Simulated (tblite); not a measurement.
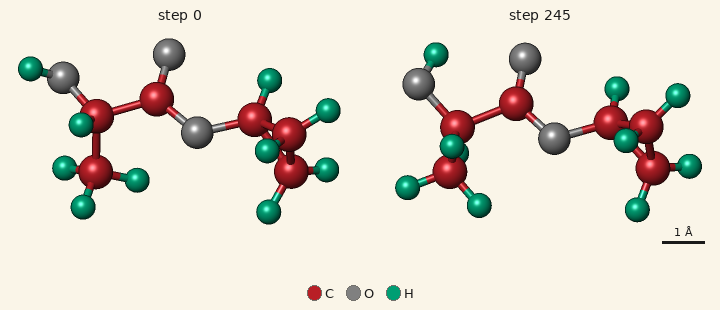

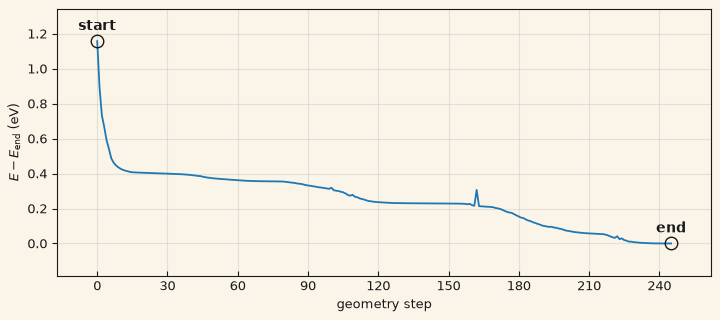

First and last geometry of a relaxation of C6H10O3, with the history of the run. Style: ball-and-stick. Shown at a tilt.

Method: GFN2-xTB geometry optimisation, gas phase (tblite). 

Read the history and describe the run.

It converged. Over 245 geometry steps the energy falls by 1.158 eV. The largest moves after the best rigid fit, 1.20 Å, are those of H atoms. Largest moves by element: H 1.20 Å, O 0.74 Å, C 0.35 Å. Among the contacts that change: C–O 1.377 → 1.325 Å, C–H 1.127 → 1.078 Å, C–O 1.242 → 1.207 Å, C–O 1.367 → 1.400 Å. Bond angles that change, for instance: C–C–H 110.8° → 120.1°, C–C–O 120.8° → 112.2°, O–C–H 119.9° → 112.6°. Among other motions, torsion angles change about C–O by about 155°, C–C by about 65°.

| step | E − E(0), eV |
| --- | --- |
| 0 | 0.0000 |
| 1 | -0.2651 |
| 2 | -0.4248 |
| 3 | -0.4913 |
| 4 | -0.5668 |
| 5 | -0.6163 |
| 6 | -0.6702 |
| 7 | -0.6951 |
| 8 | -0.7109 |
| 9 | -0.7219 |
| 10 | -0.7302 |
| 22 | -0.7539 |
| 35 | -0.7609 |
| 47 | -0.7806 |
| 59 | -0.7949 |
| 72 | -0.8017 |
| 84 | -0.8107 |
| 97 | -0.8405 |
| 109 | -0.8792 |
| 121 | -0.9222 |
| 134 | -0.9276 |
| 146 | -0.9288 |
| 158 | -0.9334 |
| 171 | -0.9567 |
| 183 | -1.0207 |
| 196 | -1.0679 |
| 208 | -1.0985 |
| 220 | -1.1223 |
| 233 | -1.1545 |
| 245 | -1.1576 |
